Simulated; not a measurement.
## Ti (P6_3/mmc): Migdal–Eliashberg transition temperature

Wanted: λ, ω_log and Tc of Ti (P6_3/mmc). The cell shown first is a relaxed one, from steps not shown here.

Program: an electronic-structure code. Level of theory: DFT PBE, scalar-relativistic, plane waves, PAW. Results are calculated unless marked as measured.

## 1. The cell after earlier relaxation steps

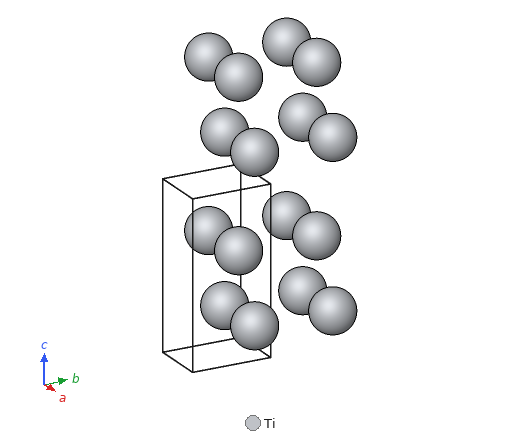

The cell as given, slightly off an axis (titanium light grey). 2×2×2 cells are drawn.

## 2. Coupling and resistivity: phonons taken to their low-smearing limit

The run that gives the couplings also evaluates McMillan's and Allen and Dynes's formulas and, where asked, the Eliashberg equations, over a range of μ*.

The input, input.yaml:

```yaml
crystal:
  lattice:
    - [2.9378682699, 0.0, 0.0]
    - [-1.468934135, 2.5442685547, 0.0]
    - [0.0, 0.0, 4.6526367334]
  atoms:
    - { symbol: Ti, position: [0.3333333333, 0.6666666667, 0.25] }
    - { symbol: Ti, position: [0.6666666667, 0.3333333333, 0.75] }
kpoints:
  mp_grid: { grid: [12, 12, 9] }
hamiltonian:
  xc: pbe
scf:
  occupations: { method: methfessel_paxton, width: 0.2 }
output:
  eigenvalues: true
phonons:
  method: dfpt
  qmesh: [6, 6, 3]
  temperatures: { t_max: 1000, t_step: 50 }
  qpath:
    path:
      - [[0.0, 0.0, 0.0], [0.5, 0.0, 0.0], [0.33333333, 0.33333333, 0.0], [0.0, 0.0, 0.0], [0.0, 0.0, 0.5], [0.5, 0.0, 0.5], [0.33333333, 0.33333333, 0.5], [0.0, 0.0, 0.5]]
      - [[0.5, 0.0, 0.5], [0.5, 0.0, 0.0]]
    npoints: 6
  electrical_resistivity:
    mesh: [24, 24, 12]
    temperatures: [20.0, 50.0, 80.0, 100.0, 150.0, 200.0, 273.0, 300.0, 400.0, 500.0, 600.0, 800.0]
  superconductivity: { mesh: [24, 24, 12] }
  electron_occupations: {}
```

The run is started by

```bash
$ dft run input.yaml --threads 16 --pin off --max-ram 122880MiB --backend cuda --events-out ev --progress --plain --runs-dir out
```

Numbers of over 12 decimals in the logs are rounded to 6 here.

Output:

```text
Engine: dft, aarch64-unknown-linux-gnu
Pseudopotentials: kind: paw
Pseudopotential: Ti, paw, valence charge 12, recommended cutoff 420 eV (normal), Ti.paw
Functional definition: PBE
  parameter kappa = 0.804
  parameter beta = 0.066725
  exchange = pbe_x(kappa = kappa, mu = beta*pi^2/3)
  correlation = pbe_c(beta = beta)
[...]
Crystal: 2 atoms, lattice volume = 34.777 Å³
Basis set: ecut = 420 eV, 687 PW (Γ), exchange–correlation on 40×40×64 points (8 copies of the dense FFT grid, shifted against one another)
Bands: 16, of which v1, the nominal top of the filled ones, is band 12 counted from 1 (11 counted from 0)
Symmetry: 24 space group operations
k-points: 95 of 1296
Non-local potential: Ti, projectors of the file, l = 0: 3, l = 1: 2, l = 2: 3, l = 3: 1
PAW form: soft (Blöchl's): semilocal exchange-correlation on the pseudo side does not see the compensation charge
PAW one-centre angular grid: Ti, 590 points (default); XC on 64 Gauss nodes
Initial density: superposition of atomic densities (neutral atoms: chi_scale 0, normalization atom), corrected by the library's trained network
Initial wavefunctions: pseudopotential atomic-orbital guess
[...]
Functional: x = pbe(κ = 0.804, μ = 0.219515), c = pbe(β = 0.066725)
[...]
SCF iter   1: F=—  HF=-4999.331882 eV  |F-HF|=—  |Δ(HF+E_count)|=         —  Δρ=5.10e-3  dr2=4.44e-3  ethr=1.77e-3  ⟨swp⟩=5.0  Hψ=13790  notcnv=0
automatic band count: the SCF goes on with 20 bands, as 16 were too few: they end inside the smearing window of the response
preconditioner: auto → none  [metal: Δε(μ)=0.016 eV  Ē_g=4.133 eV  σ=0.200 eV  W_gap=0.07  n_scr=8 (ndim 8)  ℏωp=17.8 eV  f_vac=0.000  D(μ)=2.11/eV (n_scr^D=22)  sad-step TF]
SCF iter   2: F=—  HF=-4999.331383 eV  |F-HF|=—  |Δ(HF+E_count)|=   5.00e-4  S|Δr|=    0.00e0  Δρ=2.64e-3  dr2=1.37e-3  ethr=1.85e-5  ⟨swp⟩=1.0  Hψ=2660  notcnv=0
[...]
SCF iter   7: F=-4999.331579 eV  HF=-4999.331579 eV  |F-HF|=0.00e0  |Δ(HF+E_count)|=  1.18e-11  S|Δr|=    0.00e0  Δρ=3.66e-8  dr2=1.22e-13  ethr=1.00e-12  ⟨swp⟩=4.9  Hψ=6500  notcnv=0
SCF 1 converged in 7 iterations: F = -4999.331579 eV  dr2 = 1.22e-13
  greatest PAW one-centre occupation: 0.999 electrons in one spin orbital (limit 2), on the Ti atom at site 1 (counted from 0), in its partial waves of l = 0
[...]
NSCF: frozen V_eff on 95 k-points, pencils in batches of 32, up to order 80
[...]
NSCF: frozen V_eff on 95 k-points
[...]
DFPT response loops at q = (0, 0, 0) (fractional): preconditioner auto → Kerker (q_TF=auto, 2.565 Å⁻¹) (partly filled bands, converged f_vac=0.000); β = 1.00, the filter's whole step (`scf.mixing.beta` (0.50) is not read by the response loops under this deck's `scf.mixing.preconditioner`; to damp them name `kerker` or `kerker_dos`, under which they read `scf.mixing.beta`, and type it under 1.00, their step now; both keys bind the ground state too); Anderson in place of MSR1; while a model of the screening serves, it and β = 1 on shorter waves in the place of filter and β
[...]
NSCF: frozen V_eff on 95 k-points
[...]
DFPT response loops at q = (0, 0, 0.333333) (fractional): mixed as the last ones told, above
[...]
DFPT response loops at q = (0, 0.166667, 0) (fractional): mixed as the last ones told, above
[...]
DFPT response loops at q = (0, 0.166667, 0.333333) (fractional): mixed as the last ones told, above
[...]
DFPT response loops at q = (0, 0.333333, 0) (fractional): mixed as the last ones told, above
[...]
DFPT response loops at q = (0, 0.333333, 0.333333) (fractional): mixed as the last ones told, above
[...]
DFPT response loops at q = (0, -0.5, 0) (fractional): mixed as the last ones told, above
[...]
DFPT response loops at q = (0, -0.5, 0.333333) (fractional): mixed as the last ones told, above
[...]
DFPT response loops at q = (0.166667, 0.166667, 0) (fractional): mixed as the last ones told, above
[...]
DFPT response loops at q = (0.166667, 0.166667, 0.333333) (fractional): mixed as the last ones told, above
[...]
DFPT response loops at q = (0.166667, 0.333333, 0) (fractional): mixed as the last ones told, above
[...]
SCF 2 converged in 7 iterations: F = -4999.331579 eV  dr2 = 1.19e-13
[...]
SCF converged after 7 iterations
[...]
mean free path at 80 K (of a tensor a third of its trace): 22.6 nm by what each carries, 18.2 by the Fermi surface alone
  Hall coefficient in a weak field at 80 K (a third of the trace): 6.271e-11 m³/C (as a tensor it moves by 17.6 % between the two finest meshes); by each state's relaxation time: 3.879e-11 m³/C; by a constant relaxation time: -2.093e-11 m³/C
  mean free path at 100 K (of a tensor a third of its trace): 13.7 nm by what each carries, 11.6 by the Fermi surface alone
  Hall coefficient in a weak field at 100 K (a third of the trace): 3.239e-11 m³/C (as a tensor it moves by 13.2 % between the two finest meshes); by each state's relaxation time: 2.111e-11 m³/C; by a constant relaxation time: -2.127e-11 m³/C
  mean free path at 150 K (of a tensor a third of its trace): 6.78 nm by what each carries, 6.00 by the Fermi surface alone
  Hall coefficient in a weak field at 150 K (a third of the trace): 8.118e-12 m³/C (as a tensor it moves by 8.5 % between the two finest meshes); by each state's relaxation time: 6.795e-12 m³/C; by a constant relaxation time: -2.179e-11 m³/C
  mean free path at 200 K (of a tensor a third of its trace): 4.58 nm by what each carries, 4.10 by the Fermi surface alone
  Hall coefficient in a weak field at 200 K (a third of the trace): 1.321e-12 m³/C (as a tensor it moves by 6.5 % between the two finest meshes); by each state's relaxation time: 1.911e-12 m³/C; by a constant relaxation time: -2.213e-11 m³/C
  mean free path at 273 K (of a tensor a third of its trace): 3.16 nm by what each carries, 2.84 by the Fermi surface alone
  Hall coefficient in a weak field at 273 K (a third of the trace): -4.213e-12 m³/C (as a tensor it moves by 4.5 % between the two finest meshes); by each state's relaxation time: -2.865e-12 m³/C; by a constant relaxation time: -2.271e-11 m³/C
  mean free path at 300 K (of a tensor a third of its trace): 2.84 nm by what each carries, 2.55 by the Fermi surface alone
  Hall coefficient in a weak field at 300 K (a third of the trace): -5.964e-12 m³/C (as a tensor it moves by 3.8 % between the two finest meshes); by each state's relaxation time: -4.471e-12 m³/C; by a constant relaxation time: -2.298e-11 m³/C
  mean free path at 400 K (of a tensor a third of its trace): 2.08 nm by what each carries, 1.86 by the Fermi surface alone
  Hall coefficient in a weak field at 400 K (a third of the trace): -1.206e-11 m³/C (as a tensor it moves by 2.1 % between the two finest meshes); by each state's relaxation time: -1.021e-11 m³/C; by a constant relaxation time: -2.425e-11 m³/C
  mean free path at 500 K (of a tensor a third of its trace): 1.65 nm by what each carries, 1.46 by the Fermi surface alone
  Hall coefficient in a weak field at 500 K (a third of the trace): -1.774e-11 m³/C (as a tensor it moves by 1.1 % between the two finest meshes); by each state's relaxation time: -1.566e-11 m³/C; by a constant relaxation time: -2.578e-11 m³/C
  mean free path at 600 K (of a tensor a third of its trace): 1.37 nm by what each carries, 1.20 by the Fermi surface alone
  Hall coefficient in a weak field at 600 K (a third of the trace): -2.288e-11 m³/C (as a tensor it moves by 1.1 % between the two finest meshes); by each state's relaxation time: -2.063e-11 m³/C; by a constant relaxation time: -2.725e-11 m³/C
  mean free path at 800 K (of a tensor a third of its trace): 1.02 nm by what each carries, 0.889 by the Fermi surface alone
  Hall coefficient in a weak field at 800 K (a third of the trace): -3.055e-11 m³/C (as a tensor it moves by 2.3 % between the two finest meshes); by each state's relaxation time: -2.806e-11 m³/C; by a constant relaxation time: -2.861e-11 m³/C
  the resistivity times a path that all electrons share, by the Fermi surface of the deck's mesh alone (a third of the trace): 1.179e-15 Ω·m²
  not converged in the mesh (λ; λ_tr; the resistivity at 20 K by 24.45 %; the resistivity at 50 K by 11.84 %; the resistivity at 80 K by 4.13 %; the resistivity at 100 K by 2.63 %; the resistivity at 150 K by 2.75 %; the resistivity at 200 K by 2.42 %; the resistivity at 800 K by 2.33 %): between neighbouring meshes, the two finest first, λ moves by 2.26 % and 25.22 %, λ_tr by 1.40 % and 21.57 % and the resistivity by up to 24.45 % and 50.84 %; an estimate, no bound, puts it up to 9.0e-7 % above the Boltzmann equation's exact value after up to 7 iterations (at most 30 are made, fewer where the estimate is under 1.0e-6 % of each spin channel's own resistivity)
  vibrations of 108 cells: unjudged by the run; compare a larger repeat
  the changes of the potential over all sites missed a rigid shift's by 0.00 % (the site terms' by 0.00 %)
  the phonons at fermi_dirac 0.05 eV with the self-energy from electron–hole pairs on 24×24×12 points, each step in 2 parts for a fine mesh, relative to a high Fermi–Dirac smearing of 0.5291 eV (with one as wide about the Fermi level of the force constants' own smearing, their change differs by 2.6 % of the smaller change): λ moves by -3.2 % from that by Fourier interpolation alone
  a lower smearing would change λ by some 0.8 %
  at the force constants' own smearing the fine mesh and the k-points of their solves give squared frequencies that differ by 4.0 % of the larger at the most, at (0.3333, 0.3333, 0.3333)
--- Superconductivity: potentials and phonons of a 6×6×3 supercell, these at fermi_dirac 0.05 eV ---
           mesh         λ    ħω_log (meV)  μ* declared at (meV)
       24×24×12    0.5321          16.953               19.983
        12×12×6    0.5200          17.067               19.902
          6×6×3    0.6512          18.273               20.863
  λ by the species' shares of the modes' patterns: Ti 0.5321
  with the Fermi level up to 34.8 meV (the hardest mode) off, states and modes as they are: density of states 0.8562 to 1.0007 /eV of one spin and cell, λ 0.4949 to 0.6067
  transition temperature on the deck's mesh (K), isotropic and anisotropic, restricted to the Fermi surface (FSR) and over the full bandwidth (FBW), and the last with the density of states resolved in a narrower window:
        μ*   McMillan   Allen–Dynes      iso. FSR      iso. FBW    aniso. FSR    aniso. FBW  narrow window
      0.08      3.882         3.986         3.680         3.676         3.900         3.931          3.925
      0.10      3.025         3.099         2.783         2.780         3.006         3.030          3.024
      0.12      2.275         2.325         2.032         2.033         2.252         2.275          2.266
      0.13      1.941         1.983         1.709         1.713         1.927         1.949          1.939
      0.14      1.637         1.671         1.421         1.428         1.635         1.658          1.646
      0.16      1.115         1.136         0.944         0.956         1.146         1.169          1.155
      0.20      0.411         0.418         0.339         0.355         0.500         0.522          0.507
  isotope coefficients −∂ln Tc/∂ln M under μ* = 0.13, the force constants as they are, of the isotropic transitions restricted to the Fermi surface and over the full bandwidth: Ti 0.349 and 0.348
  gaps at the Fermi level over the full bandwidth under μ* = 0.1, 0.758 K: 0.275 to 0.580 meV
  gaps at the Fermi level over the full bandwidth under μ* = 0.13, 0.487 K: 0.157 to 0.383 meV
  gaps at the Fermi level over the full bandwidth under μ* = 0.16, 0.292 K: 0.081 to 0.237 meV
  not converged in the mesh (λ, the transition temperature): between neighbouring meshes, the two finest first, λ moves by 2.26 % and 25.22 % and the anisotropic transition temperature over the full bandwidth at μ* = 0.13 by 12.05 % and 164.96 %; converged means that the two finest part by at most 2.00 % and 5.00 %
  vibrations of 108 cells: unjudged by the run; compare a larger repeat
  the changes of the potential over all sites missed a rigid shift's by 0.00 % (the site terms' by 0.00 %)
  the phonons at fermi_dirac 0.05 eV with the self-energy from electron–hole pairs on 24×24×12 points, each step in 2 parts for a fine mesh, relative to a high Fermi–Dirac smearing of 0.5291 eV (with one as wide about the Fermi level of the force constants' own smearing, their change differs by 2.6 % of the smaller change): λ moves by -3.2 % from that by Fourier interpolation alone
  a lower smearing would change λ by some 0.8 %
  at the force constants' own smearing the fine mesh and the k-points of their solves give squared frequencies that differ by 4.0 % of the larger at the most, at (0.3333, 0.3333, 0.3333)
```

Run time: 2.6 min. Hardware: 1 × NVIDIA GB200 with 16 threads of Arm Neoverse V2, shared host; peak memory 7.7 GiB.

In the SCF lines HF is the Harris–Foulkes energy and dr2 the Hartree energy of the density residual, in eV; the loop may stop once dr2 is under the threshold and the program's other checks hold. Hψ counts applications of the Hamiltonian.

Numbers from this step:

| Quantity | Value |
| --- | --- |
| volume per atom | 17.39 Å³/atom |
| metallic on mesh | yes |
| gap on the k-mesh | 0 eV |
| zero-point energy | 0.06723 eV/cell |
| share of imaginary modes in the plain interpolation between solved wavevectors | 0 |
| highest frequency, solved or plainly interpolated | 281.9 cm⁻¹ |
| Debye temperature (second moment) | 351 K |
| resistivity at 300 K | 46.29 μΩ cm, mean of the axes |
| coupling constant λ | 0.5321 |
| density of states at the Fermi level | 0.899 states/eV a spin and cell |
| log mean phonon energy ħω_log | 16.95 meV |
| transport coupling constant λ_tr | 0.5754, 0.5754, 0.6139 (xx, yy, zz) |
| Drude plasma energy | 3.797, 3.797, 3.841 eV (xx, yy, zz) |
| resistivity times mean free path | 12.51, 12.51, 10.34 × 10⁻¹⁶ Ω m² (xx, yy, zz) |
| second-moment phonon energy ħω₂ | 19.98 meV |
| coupling λ by branch | 0.175, 0.115, 0.0565, 0.0668, 0.0606, 0.0588 (branches by rank of frequency) |

Transition temperatures:

```csv
μ*,McMillan Tc (K),Allen–Dynes Tc (K),isotropic Fermi-surface Tc (K),isotropic full bandwidth Tc (K),anisotropic Fermi-surface Tc (K),anisotropic full bandwidth Tc (K),anisotropic narrow window Tc (K)
0.08,3.88,3.99,3.68,3.68,3.9,3.93,3.93
0.1,3.03,3.1,2.78,2.78,3.01,3.03,3.02
0.12,2.27,2.33,2.03,2.03,2.25,2.27,2.27
0.13,1.94,1.98,1.71,1.71,1.93,1.95,1.94
0.14,1.64,1.67,1.42,1.43,1.64,1.66,1.65
0.16,1.12,1.14,0.944,0.956,1.15,1.17,1.16
0.2,0.411,0.418,0.339,0.355,0.5,0.522,0.507
```

(Part 1 of 2 ends here.)

[Logs are printed without paths, hosts, clocks, repeated set-up lines and the standing remarks that a program may print on its own settings, such as how far it seeks lower states.]

[Hosts, paths, dates, database ids (printed as entryN), source tags and the programs' standing remarks are cut or masked in the printed files.]
